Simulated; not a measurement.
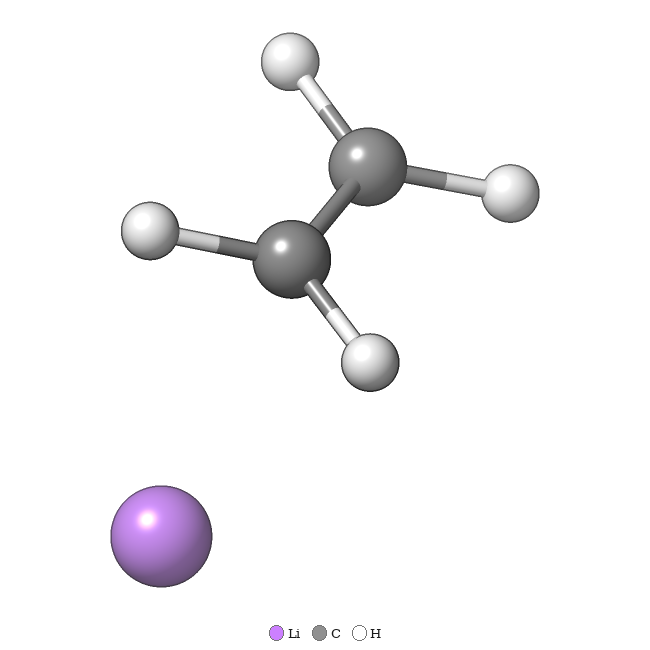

Source: calculation with the program.

Ball-and-stick drawing of a structure. Every bond is drawn as one stick, whatever its order.

Charge 0, doublet.

Describe the molecule.

Formula C₂H₄Li. Judged by distances it falls into 2 fragments: Li, C2H4. This geometry has Cs symmetry. It is an open-shell species. Coordination: 2 C trigonal planar.

Run time: the PBE0-D4/def2-TZVP run behind this (7 atoms in its input) took 23 s (wall time) on 2 threads of Arm Neoverse V2. The host was shared, and the program was a development build.
